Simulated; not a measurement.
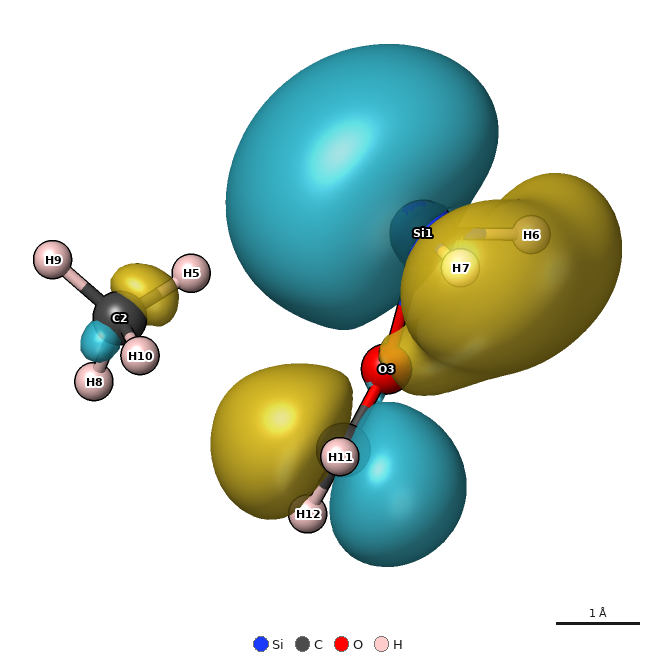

Figure 1: CH$_{4}$OSi···CH$_{4}$. One frontier orbital at ±0.06 Å⁻³ᐟ² (yellow and cyan are the two phases), seen at a tilt.

The product side of a reaction path; geometry: PBE0-D4/def2-TZVP.

The calculation used an electronic-structure code, RKS PBE0-D4/def2-TZVPP.

The calculation's input:

```
crystal:
  periodic: [false, false, false]
  atoms:
    - {symbol: Si, position_ang: [-2.033082, -0.166508, 0.840120]}
    - {symbol: C, position_ang: [1.807453, -0.892743, 0.409136]}
    - {symbol: O, position_ang: [-1.408207, 0.233665, -0.798617]}
    - {symbol: C, position_ang: [-0.435308, 0.880810, -1.213133]}
    - {symbol: H, position_ang: [0.740695, -1.007594, 0.621065]}
    - {symbol: H, position_ang: [-3.463551, 0.064390, 0.431383]}
    - {symbol: H, position_ang: [-1.694781, 1.170877, 1.472868]}
    - {symbol: H, position_ang: [2.001093, -1.031233, -0.654769]}
    - {symbol: H, position_ang: [2.352578, -1.650669, 0.970933]}
    - {symbol: H, position_ang: [2.148147, 0.094987, 0.720467]}
    - {symbol: H, position_ang: [0.093879, 1.575988, -0.558332]}
    - {symbol: H, position_ang: [-0.108917, 0.727931, -2.241020]}
basis:
  gaussian: {orbitals: def2-TZVPP}
hamiltonian: {xc: pbe0, dispersion: d4}
output: {orbitals: {seedname: orbitals}}
```

Launched as:

```sh
dft run in.yaml --threads 4 --pin off --events-out ev --progress --plain --max-ram 9574MiB
```

### Which orbital is it: HOMO or LUMO?

The HOMO, at −5.56 eV. Its weight (Hirshfeld) is mainly on Si1 (about 65 %), C4 (about 15 %), H7 (about 5 %) and H6 (about 5 %).

The PBE0-D4/def2-TZVPP run behind this (12 atoms in its input) needed 8.1 s (wall time) on 4 threads of Intel Xeon at 2.5 GHz. The host was shared, so the time is rough. The program was a development build.
